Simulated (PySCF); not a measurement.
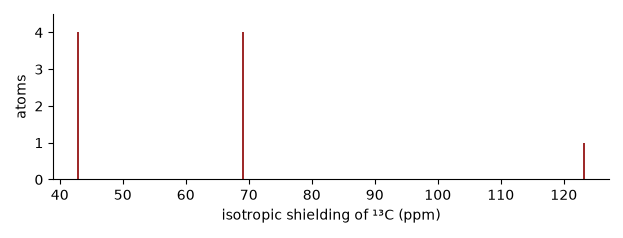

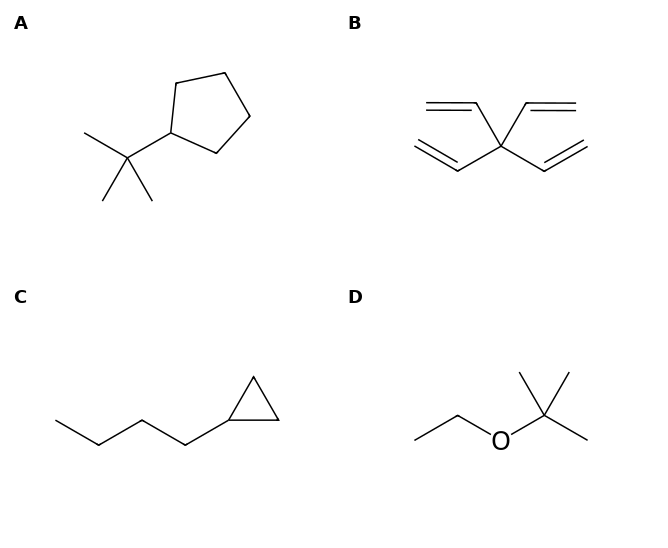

The sticks are computed shieldings of one of the molecules, for one fixed geometry (PBE0-D3(BJ)/def2-SVP) with near-equal lines merged to their mean. Low shielding means a high chemical shift. Method: GIAO KT2/pcSseg-1 NMR shielding, non-relativistic, gas phase (PySCF 2.14.0).

### Which molecule gives this pattern?

B, `C=CC(C=C)(C=C)C=C`. Its 9 C atoms give lines at 43.0 (4 atoms), 69.0 (4 atoms), 123.1 ppm.

Cost: 4 timed runs behind this (KT2/pcSseg-1 NMR shielding; inputs of 21 to 27 atoms) took 30 s to 2.3 min of wall time each, on one thread (processor not recorded).
